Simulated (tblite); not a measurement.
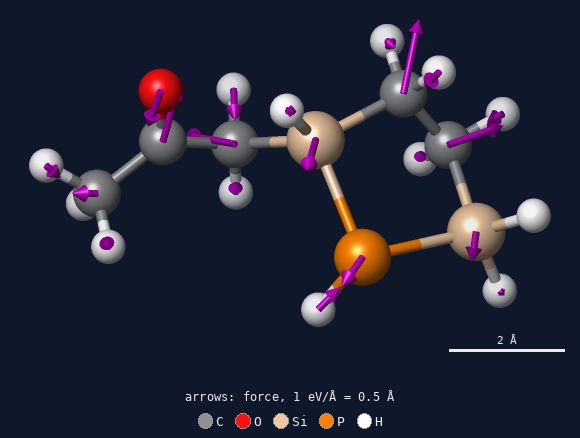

Starting geometry of C$_{5}$H$_{13}$OPSi$_{2}$ with the computed forces as purple arrows. A ball-and-stick model, seen face on.

All numbers below come from GFN2-xTB geometry optimisation, gas phase in tblite 0.8.0. 

**Is this structure relaxed? If not, where do the atoms go?**

It isn't relaxed: the largest force vector, on a C atom, is 3.22 eV/Å. The final displacements have little in common with the starting forces (cosine between the two patterns 0.13). Over 176 geometry steps the energy falls by 89.8 kJ/mol. An H atom moves most after the best rigid fit: 1.09 Å. By element the largest moves are H 1.09 Å, O 0.79 Å, C 0.62 Å, P 0.47 Å, Si 0.41 Å. Near-neighbour distances that change, for instance: C–Si 1.831 → 1.922 Å, C–H 1.146 → 1.088 Å, H–P 1.434 → 1.383 Å, C–Si 1.864 → 1.914 Å. Bond angles that change, for instance: Si–P–H 112.5° → 94.3°, Si–P–H 106.7° → 95.9°, C–C–C 123.1° → 114.9°. Among other motions, torsion angles change about C–C by about 40°, C–C by about 25°. The run took 7.6 s on 1 thread of Intel(R) Xeon(R) Processor @ 2.50GHz (shared host).
